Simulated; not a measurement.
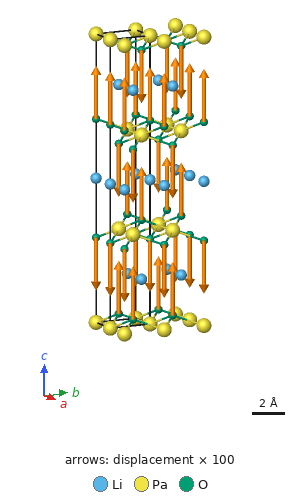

This is a relaxation of solid LiPaO2 (built on the NaFeO2 type). The starting structure is drawn; orange arrows show the displacements (the part carried along by the change of the cell is left out), 100 times their true length.

Style: ball-and-stick. Shown: the conventional cell (3 times the calculation's cell), repeated 2 × 2 × 1 with one cell outlined, slightly off an axis. Lengths and directions refer to the drawn axes.

Case: volume 17.348 Å^3/atom.

Method: DFT LDA, scalar-relativistic, plane waves, PAW. Set-up: plane-wave cutoff 420 eV; k-point mesh 10 × 10 × 10; occupations gaussian; smearing width 0.05 eV; collinear spin; cell relaxed at fixed volume; force threshold 0.04 eV/Å; at most 40 steps.

**Atoms of which element are displaced furthest, and by how much?**

Oxygen: up to 0.034 Å, against 0.000 Å for protactinium.

**Describe the change and its energy.**

The largest moves relative to the cell, 0.034 Å, are those of O atoms. Pa and Li stay in place. The drawn cell changes at constant volume: a = b 3.591 → 3.648 Å (+1.6 %), c 18.641 → 18.064 Å (−3.1 %). Some distances before and after: Pa–Pa 3.591 → 3.648 Å, O–Pa 2.197 → 2.232 Å. The space group stays R-3m (No. 166). The energy falls by 15.1 meV per atom in 2 accepted moves (3 points after the start). The largest force component goes from 0.43 to 0.0062 eV/Å. Pressure: 6.32 GPa at the start and 0.87 GPa at the end. The SCF was repeated once at an unchanged geometry on a basis and grid sized afresh for the cell, which shifted the energy by 0.6 meV per atom at most. The program noted that the starting moments weren't kept.

The LDA fixed-volume relaxation behind this (4 atoms in its input) took 57 s on 4 threads of Arm Neoverse N1, with a peak memory of 0.63 GiB. The command was `dft run input.yaml --threads 4 --pin off --max-ram 4096MiB --backend cpu --events-out ev --progress --plain --runs-dir out`. The host was shared, so the time is rough. The program was a development build.
